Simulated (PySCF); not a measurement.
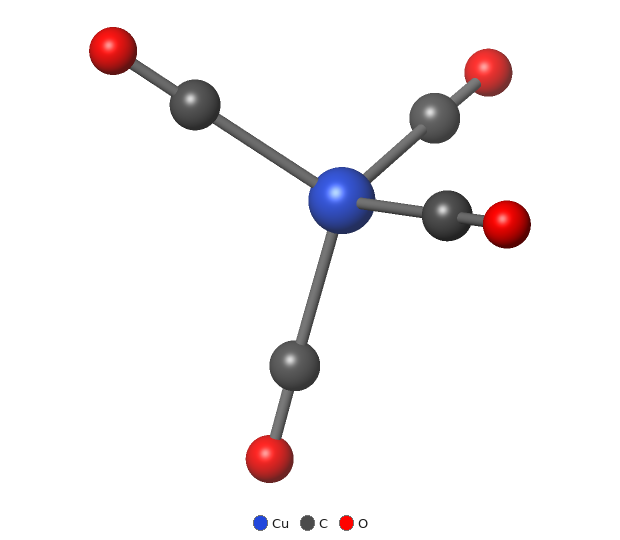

Rendered structure (ball-and-stick style). Every bond is drawn as one stick, whatever its order.

Charge +1, singlet. Computed geometry: PBE0-D3(BJ)/def2-SVP optimisation. No frequency run is at hand to confirm it as a minimum.

Description:

Formula C4CuO4(+). As SMILES it reads `[O+]#[C-]->[Cu+](<-[C-]#[O+])(<-[C-]#[O+])<-[C-]#[O+]`. Coordination: 1 Cu tetrahedral; 4 C linear.

Cost: the PBE0-D3(BJ)/def2-SVP geometry optimisation behind this (9 atoms in its input) took 1.9 min on one thread of Arm Neoverse V1, with a peak memory of 0.52 GiB. The host was shared with other jobs, which can slow a run.
